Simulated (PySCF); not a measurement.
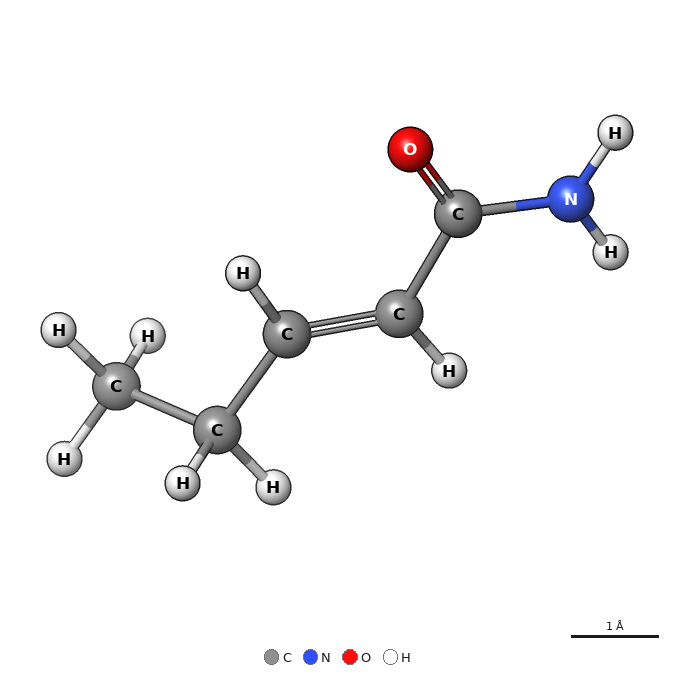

Rendered structure (ball-and-stick style).

The computed structure is the end point of a PBE0-D3(BJ)/def2-SVP optimisation. No frequency run is at hand to confirm it as a minimum.

Describe the molecule.

Formula C₅H₉NO. As SMILES it reads `CC/C=C/C(N)=O`. It has no ring. Among its groups: amide, alkene. The point group is C1. Coordination: 2 C tetrahedral; 3 C trigonal planar; 1 N trigonal planar.

The parts below concern this one geometry. Atoms keep their numbers from picture to picture.

Geometry

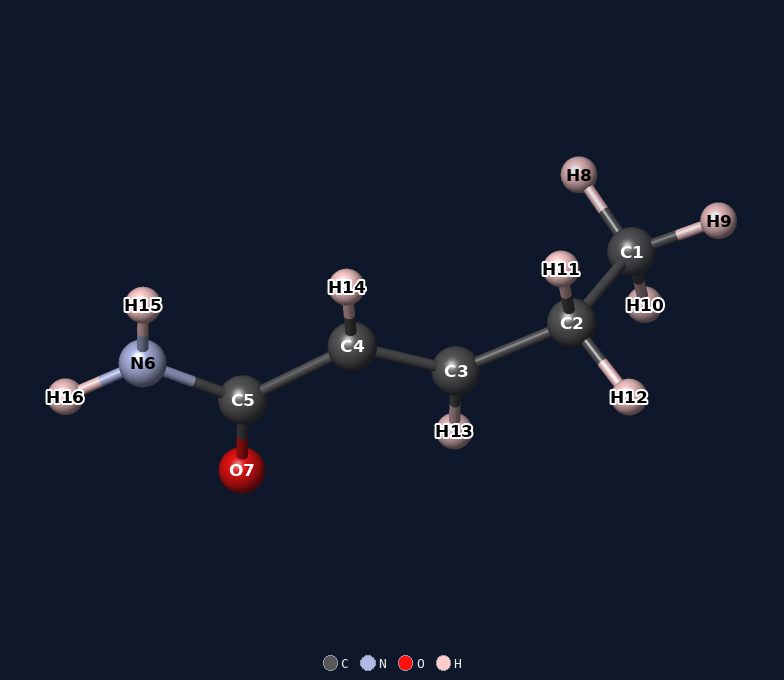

The atoms are numbered. No frequency run is at hand to confirm it as a minimum.

What are the angles C1–C2–H11, C1–C2–H12, C2–C1–H9, C2–C1–H10, C2–C3–C4, C2–C3–H13, C3–C2–H11, C3–C2–H12, C3–C4–H14, C4–C5–O7, C5–N6–H16, N6–C5–O7?

| angle | degrees |
| --- | --- |
| C1–C2–H11 | 110.3 |
| C1–C2–H12 | 108.8 |
| C2–C1–H9 | 111.0 |
| C2–C1–H10 | 111.3 |
| C2–C3–C4 | 125.9 |
| C2–C3–H13 | 117.9 |
| C3–C2–H11 | 110.0 |
| C3–C2–H12 | 108.4 |
| C3–C4–H14 | 120.6 |
| C4–C5–O7 | 123.2 |
| C5–N6–H16 | 118.2 |
| N6–C5–O7 | 122.2 |

NMR shielding

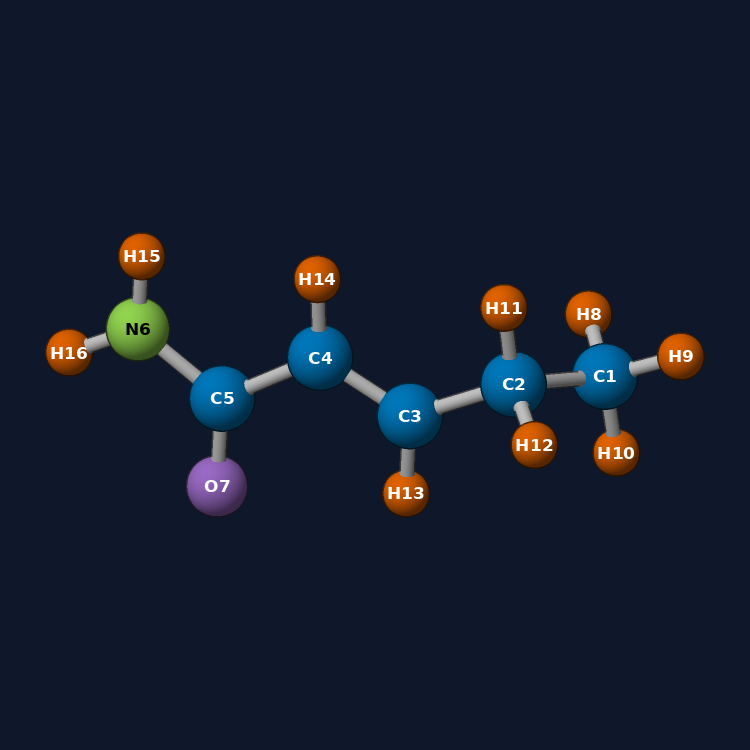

No frequency run is at hand to confirm it as a minimum. Level of theory: GIAO PBE0/pcSseg-1 NMR shielding, non-relativistic, IEF-PCM chloroform (PySCF 2.14.0). Principal shieldings σ11 ≤ σ22 ≤ σ33, span Ω = σ33 − σ11, skew κ = 3(σiso − σ22)/Ω.

Question: Which C atom has the most anisotropic shielding?

Answer: C3, with a span of 259 ppm.

Give the shielding tensors of the C atoms.

```json
{"atom": "C1", "σ11": "160.0", "σ22": "163.0", "σ33": "184.7", "σiso": "169.2", "Ω": "24.7", "κ": "0.76"}
{"atom": "C2", "σ11": "141.3", "σ22": "153.7", "σ33": "168.4", "σiso": "154.5", "Ω": "27.1", "κ": "0.08"}
{"atom": "C3", "σ11": "−100.7", "σ22": "15.1", "σ33": "158.6", "σiso": "24.3", "Ω": "259.3", "κ": "0.11"}
{"atom": "C4", "σ11": "−46.8", "σ22": "88.5", "σ33": "129.1", "σiso": "56.9", "Ω": "176.0", "κ": "−0.54"}
{"atom": "C5", "σ11": "−66.3", "σ22": "21.6", "σ33": "98.0", "σiso": "17.8", "Ω": "164.3", "κ": "−0.07"}
```

Shieldings and span in ppm.

Excitation

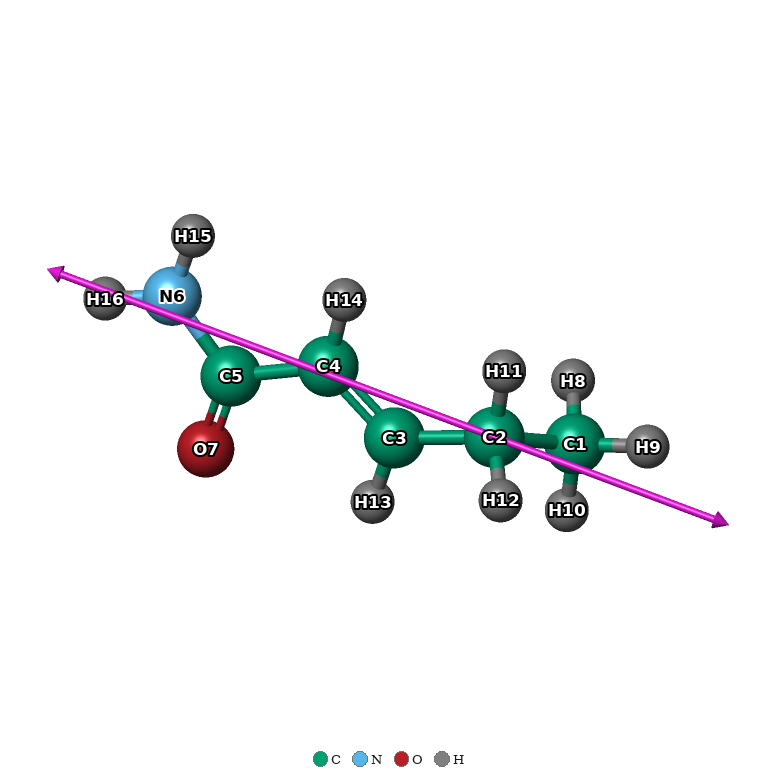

The double arrow shows the direction of the transition dipole to excited singlet state 2 (its length means nothing). No frequency run is at hand to confirm it as a minimum. Level of theory: TDDFT CAM-B3LYP/def2-SVPD, vertical, IEF-PCM chloroform (non-equilibrium linear response), core orbitals frozen in the response (PySCF 2.14.0).

Question: How is the transition polarised?

Answer: Close to the long direction C1···N6.

Question: Where does the transition lie, and how strong is it?

Answer: 6.08 eV (204 nm), oscillator strength 0.53, mainly HOMO → LUMO (weight 0.91); transition dipole 4.79 D.

Levels of theory compared

No frequency run is at hand to confirm it as a minimum. Program: PySCF 2.14.0.

Tabulate HOMO energy (eV) at these levels: BHandHLYP/aug-pcX-1 (pcseg-1 on H); CAM-B3LYP/def2-SVPD; CAM-B3LYP/def2-SVPD in chloroform (IEF-PCM); CAM-B3LYP/def2-SVPD in dichloromethane (IEF-PCM); PBE0/pcSseg-1 in chloroform (IEF-PCM); PBE0/pcSseg-1 in dichloromethane (IEF-PCM).

```
                                           level  HOMO energy (eV)
              BHandHLYP/aug-pcX-1 (pcseg-1 on H)             −8.61
                             CAM-B3LYP/def2-SVPD             −8.86
     CAM-B3LYP/def2-SVPD in chloroform (IEF-PCM)             −8.92
CAM-B3LYP/def2-SVPD in dichloromethane (IEF-PCM)             −8.92
           PBE0/pcSseg-1 in chloroform (IEF-PCM)             −7.53
      PBE0/pcSseg-1 in dichloromethane (IEF-PCM)             −7.57
```

Polarisability

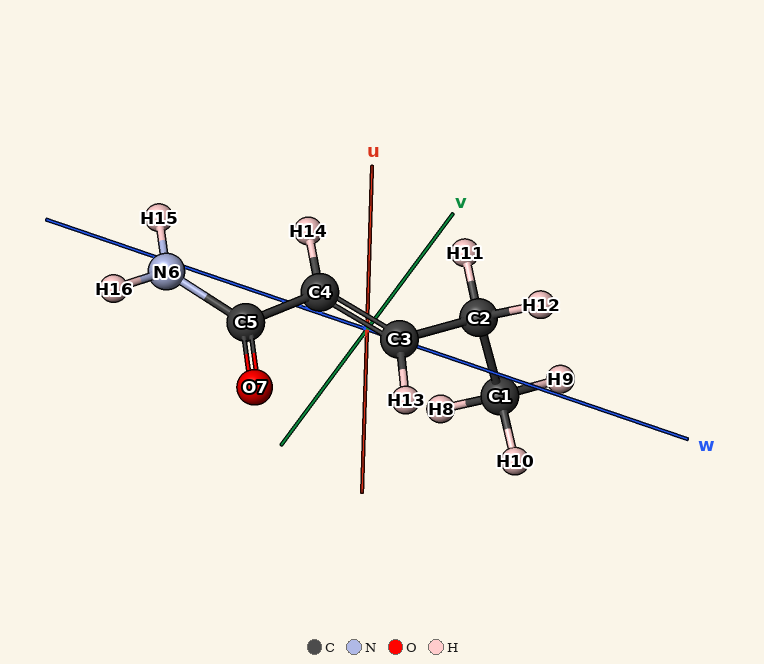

The lines u, v and w are the principal axes of the static dipole polarisability. No frequency run is at hand to confirm it as a minimum. Method: CAM-B3LYP/def2-SVPD in chloroform (IEF-PCM) (PySCF 2.14.0).

Question: Along which axis is the molecule most polarisable, and along which least?

Answer: Most along w (close to the long direction C1···N6), least along v.

Question: Give the three principal values.

Answer: u 88.3, v 67.7, w 124.9 bohr³; mean 93.6, anisotropy 50.1 bohr³.

Timing: 7 timed runs behind this (inputs of 16 atoms) took 28 s to 2 min of wall time each (median 62 s), on one thread of Arm Neoverse N1. Among them: PBE0/pcSseg-1 NMR shielding (2 runs), 28 to 31 s each; TDDFT CAM-B3LYP/def2-SVPD (3 runs), 62 to 73 s each; PBE0-D3(BJ)/def2-SVP geometry optimisation, 2 min. Each time covers all that its run computed. The hosts were shared with other jobs.
